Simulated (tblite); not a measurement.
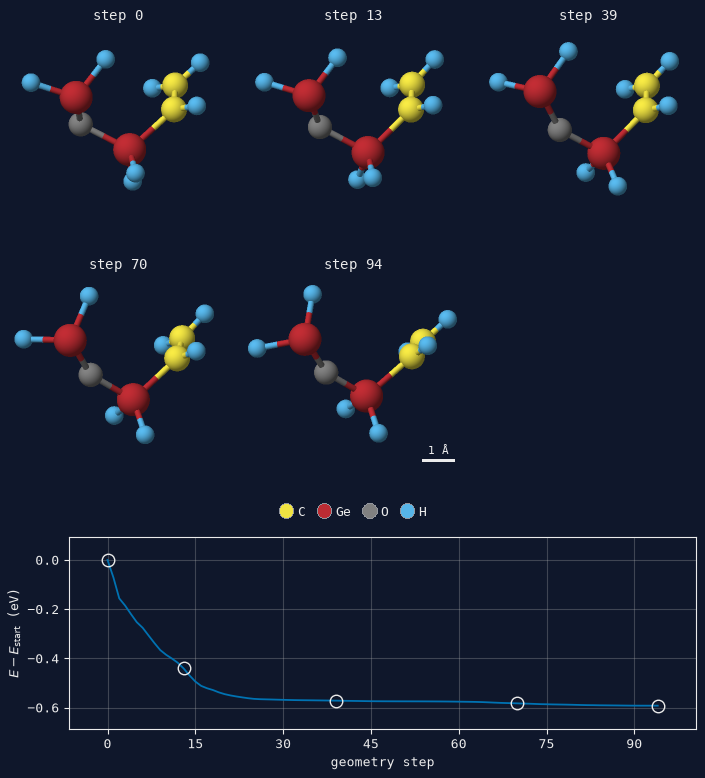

Frames of a relaxation of C$_{2}$H$_{7}$Ge$_{2}$O (multiplicity 2), marked on the history of the run. A ball-and-stick model, seen at a tilt.

These are results of GFN2-xTB geometry optimisation, gas phase (tblite 0.8.0), not measurements. 

Q: Describe the path.

A: After 94 geometry steps the energy has fallen by 0.592 eV. The atom that moves furthest after the best rigid fit is an H atom (1.02 Å). Largest moves by element: H 1.02 Å, O 0.96 Å, Ge 0.65 Å, C 0.51 Å. Some distances before and after: Ge–H 1.549 → 1.612 Å, Ge–H 1.554 → 1.508 Å, Ge–O 1.776 → 1.747 Å, C–Ge 1.939 → 1.954 Å. Bond angles that change, for instance: Ge–O–Ge 105.9° → 154.7°, O–Ge–H 110.0° → 96.7°, O–Ge–H 109.4° → 101.5°. Among other motions, groups turn about C–Ge by about 55°, Ge–O by about 35°. From step 0 to 13: the O atom moves most (0.40 Å), energy −0.441 eV. From step 13 to 39: an H atom moves most (0.48 Å), energy −0.131 eV. From step 39 to 70: an H atom moves most (0.48 Å), energy −0.011 eV. From step 70 to 94: an H atom moves most (0.46 Å), energy −0.009 eV.

Timing: the GFN2-xTB geometry optimisation behind this (12 atoms in its input) needed 0.39 s on one thread of Arm Neoverse V2, with a peak memory of 0.24 GiB. The host was shared with other jobs.
